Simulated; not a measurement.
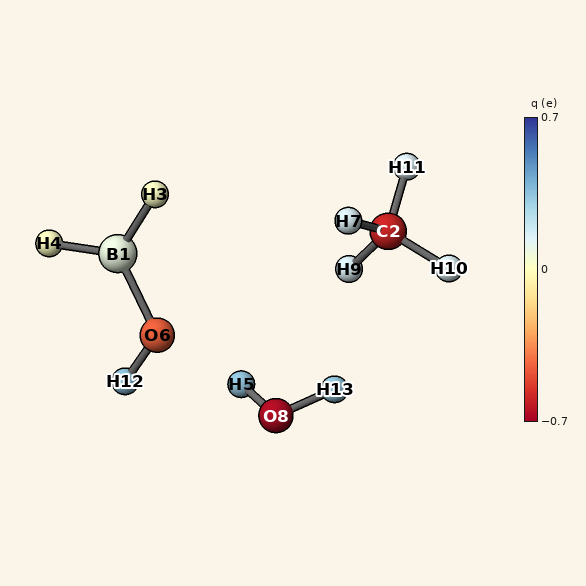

Atoms are coloured by their Mulliken charges. The geometry was computed by an optimisation with PBE0-D4/def2-TZVP. No frequency run is at hand to confirm it as a minimum. Properties computed with RKS PBE0-D4/def2-TZVP.

### Which atom carries the highest charge (most positive or least negative)?

H12 (0.35 e).

### And the lowest?

O8 (−0.65 e).

Give the Mulliken charges atom by atom.

```tsv
atom	value (e)
B1	0.09
C2	−0.58
H3	0.01
H4	0.01
H5	0.33
O6	−0.44
H7	0.15
O8	−0.65
H9	0.14
H10	0.14
H11	0.14
H12	0.35
H13	0.32
```

Mulliken values depend strongly on the basis set and can even reverse the polarity of a bond.

Time and hardware: the PBE0-D4/def2-TZVP run behind this (13 atoms in its input) needed 84 s on 4 threads (processor not recorded). The program was a development build.
